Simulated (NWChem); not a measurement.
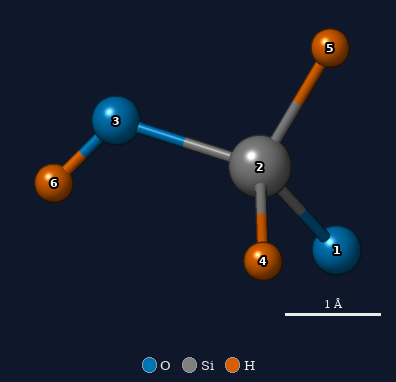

Fig. 1: The structure as given in the input (ball-and-stick view, seen at a tilt; atoms are numbered from 1 in the order of the input).

## Polarizability calculation of SiH3O2 (part 1 of 2)

The run: polarizability calculation of SiH3O2, multiplicity 2, SMILES [O][SiH2]O. Method and program: B3LYP/def2-TZVP, UKS (NWChem 7.3.0).

The geometry comes from this level: PBE0-D4/def2-TZVP.

## The input
```
start nw
memory 2200 mb

geometry units angstroms noautosym nocenter noautoz
 load format xyz nw.xyz
end

basis spherical bse
 * library def2-TZVP
end

dft
 xc b3lyp
 mult 2
 grid fine
 convergence energy 1e-08
 iterations 100
 mulliken
 noprint "final vectors analysis"
end

property
 response 1 0
end

task dft property
```

## File nw.xyz
```
6

O     -1.671900    -0.490300     0.111200
Si    -0.205500     0.160400    -0.263400
O      0.949700     0.110200     0.888500
H      0.117000    -0.700300    -1.441700
H     -0.353500     1.594200    -0.594000
H      1.206400    -0.738300     1.253100
```

Machine: 1 thread of Intel Xeon (Sapphire Rapids), 16 GiB of memory available, shared host.

Launch command:
```bash
nwchem nw.nw > nw.out
```

## The program's output
```
Northwest Computational Chemistry Package (NWChem) 7.3.0
             --------------------------------------------------------

           Job information
           ---------------

    nwchem branch   = 7.3.0
    use scalapack   = T
    input           = nw.nw
    prefix          = nw.
    data base       = ./nw.db
    status          = startup
    nproc           =        1

           Memory information
           ------------------

    heap     =     72089598 doubles =      550.0 Mbytes
    stack    =     72089595 doubles =      550.0 Mbytes
    global   =    144179200 doubles =     1100.0 Mbytes (distinct from heap & stack)
    total    =    288358393 doubles =     2200.0 Mbytes
    verify   = yes
    hardfail = no

           Directory information
           ---------------------

  0 permanent = .
  0 scratch   = .

                                NWChem Input Module
                                -------------------

 Scaling coordinates for geometry "geometry" by  1.889725989
 (inverse scale =  0.529177249)

                             Geometry "geometry" -> ""
                             -------------------------

 Output coordinates in angstroms (scale by  1.889725989 to convert to a.u.)

  No.       Tag          Charge          X              Y              Z
 ---- ---------------- ---------- -------------- -------------- --------------
    1 O                    8.0000    -1.67190000    -0.49030000     0.11120000
    2 Si                  14.0000    -0.20550000     0.16040000    -0.26340000
    3 O                    8.0000     0.94970000     0.11020000     0.88850000
    4 H                    1.0000     0.11700000    -0.70030000    -1.44170000
    5 H                    1.0000    -0.35350000     1.59420000    -0.59400000
    6 H                    1.0000     1.20640000    -0.73830000     1.25310000

      Atomic Mass
      -----------

      O                 15.994910
      Si                27.976930
      H                  1.007825

 Effective nuclear repulsion energy (a.u.)     110.7352641470

            Nuclear Dipole moment (a.u.)
            ----------------------------
        X                 Y               Z
 ---------------- ---------------- ----------------
   -14.5219773044    -1.2086687423     6.6658194521

            XYZ format geometry
            -------------------
     6
 geometry
 O                    -1.67190000    -0.49030000     0.11120000
 Si                   -0.20550000     0.16040000    -0.26340000
 O                     0.94970000     0.11020000     0.88850000
 H                     0.11700000    -0.70030000    -1.44170000
 H                    -0.35350000     1.59420000    -0.59400000
 H                     1.20640000    -0.73830000     1.25310000

 ==============================================================================
                                internuclear distances
 ------------------------------------------------------------------------------
       center one      |      center two      | atomic units |  angstroms
 ------------------------------------------------------------------------------
    2 Si               |   1 O                |     3.11321  |     1.64744
    3 O                |   2 Si               |     3.08430  |     1.63214
    4 H                |   2 Si               |     2.82399  |     1.49439
    5 H                |   2 Si               |     2.79461  |     1.47885
    6 H                |   3 O                |     1.81136  |     0.95853
 ------------------------------------------------------------------------------
                         number of included internuclear distances:          5
 ==============================================================================

 ==============================================================================
                                 internuclear angles
 ------------------------------------------------------------------------------
        center 1       |       center 2       |       center 3       |  degrees
 ------------------------------------------------------------------------------
    1 O                |   2 Si               |   3 O                |   117.22
    1 O                |   2 Si               |   4 H                |    98.27
    1 O                |   2 Si               |   5 H                |   110.16
    3 O                |   2 Si               |   4 H                |   112.71
    3 O                |   2 Si               |   5 H                |   104.98
    4 H                |   2 Si               |   5 H                |   113.81
    2 Si               |   3 O                |   6 H                |   119.03
 ------------------------------------------------------------------------------
                            number of included internuclear angles:          7
 ==============================================================================

 Summary of "ao basis" -> "" (spherical)
 ------------------------------------------------------------------------------
       Tag                 Description            Shells   Functions and Types
 ---------------- ------------------------------  ------  ---------------------
 *                         def2-TZVP                  on all atoms

                              NWChem Property Module
                              ----------------------

                                 NWChem DFT Module
                                 -----------------

                      Basis "ao basis" -> "ao basis" (spherical)
                      -----
  [basis functions not shown]

 Summary of "ao basis" -> "ao basis" (spherical)
 ------------------------------------------------------------------------------
       Tag                 Description            Shells   Functions and Types
 ---------------- ------------------------------  ------  ---------------------
 O                         def2-TZVP                11       31   5s3p2d1f
 Si                        def2-TZVP                13       37   5s5p2d1f
 H                         def2-TZVP                 4        6   3s1p

 Summary of "ao basis" -> "ao basis" (spherical)
 ------------------------------------------------------------------------------
       Tag                 Description            Shells   Functions and Types
 ---------------- ------------------------------  ------  ---------------------
 O                         def2-TZVP                11       31   5s3p2d1f
 Si                        def2-TZVP                13       37   5s5p2d1f
 H                         def2-TZVP                 4        6   3s1p

  Caching 1-el integrals
  itol2e modified to match energy
  convergence criterion.
  tol_rho modified to match energy
  convergence criterion.

            General Information
            -------------------
          SCF calculation type: DFT
          Wavefunction type:  spin polarized.
          No. of atoms     :     6
          No. of electrons :    33
           Alpha electrons :    17
            Beta electrons :    16
          Charge           :     0
          Spin multiplicity:     2
          Use of symmetry is: off; symmetry adaption is: off
          Maximum number of iterations: 100
          AO basis - number of functions:   117
                     number of shells:    47
          Convergence on energy requested:  1.00D-08
          Convergence on density requested:  1.00D-05
          Convergence on gradient requested:  5.00D-04

              XC Information
              --------------
                         B3LYP Method XC Potential
                     Hartree-Fock (Exact) Exchange  0.200
                        Slater Exchange Functional  0.800 local
                    Becke 1988 Exchange Functional  0.720 non-local
              Lee-Yang-Parr Correlation Functional  0.810
                  VWN I RPA Correlation Functional  0.190 local

             Grid Information
             ----------------
          Grid used for XC integration:  fine
          Radial quadrature: Mura-Knowles
          Angular quadrature: Lebedev.
          Tag              B.-S. Rad. Rad. Pts. Rad. Cut. Ang. Pts.
          ---              ---------- --------- --------- ---------
          O                   0.60       70          10.0       590
          Si                  1.10      123           9.0       770
          H                   0.35       60          10.0       590
          Grid pruning is: on
          Number of quadrature shells:   443
          Spatial weights used:  Erf1

          Convergence Information
          -----------------------
          Convergence aids based upon iterative change in
          total energy or number of iterations.
          Levelshifting, if invoked, occurs when the
          HOMO/LUMO gap drops below (HL_TOL):  1.00D-02
          DIIS, if invoked, will attempt to extrapolate
          using up to (NFOCK): 10 stored Fock matrices.

                    Damping( 0%)  Levelshifting(0.5)       DIIS
                  --------------- ------------------- ---------------
          dE  on:    start            ASAP                start
          dE off:    2 iters        100 iters           100 iters

      Screening Tolerance Information
      -------------------------------
          Density screening/tol_rho:  1.00D-11
          AO Gaussian exp screening on grid/accAOfunc:  18
          CD Gaussian exp screening on grid/accCDfunc:  20
          XC Gaussian exp screening on grid/accXCfunc:  20
          Schwarz screening/accCoul:  1.00D-09

      Superposition of Atomic Density Guess
      -------------------------------------

 Sum of atomic energies:        -439.90345260

      Non-variational initial energy
      ------------------------------

 Total energy =    -440.461334
 1-e energy   =    -828.119713
 2-e energy   =     276.923115
 HOMO         =      -0.364101
 LUMO         =       0.044772

   Time after variat. SCF:      0.5

     ---------------------------------------------
      Total Density - Mulliken Population Analysis
     ---------------------------------------------

    Atom       Charge   Shell Charges
 -----------   ------   -------------------------------------------------------
    1 O    8     9.02   0.79  1.18  0.62  1.00  0.29  2.00  2.17  0.95  0.00  0.01  0.00
    2 Si  14    12.95   2.00  0.59  1.39  0.81  0.37  4.10  1.73  0.47  0.85  0.24  0.18  0.15  0.06
    3 O    8     8.79   0.79  1.18  0.59  0.94  0.24  2.01  2.19  0.83  0.00  0.01  0.00
    4 H    1     0.81   0.17  0.41  0.22  0.01
    5 H    1     0.89   0.19  0.46  0.23  0.01
    6 H    1     0.54   0.19  0.25  0.06  0.04

     --------------------------------------------
      Spin Density - Mulliken Population Analysis
     --------------------------------------------
```

Timing: the NWChem run behind this (6 atoms in its input) took 2.5 min on one thread of Intel Xeon Platinum 8488C (Sapphire Rapids). The machine was shared with other jobs, which can slow a run.
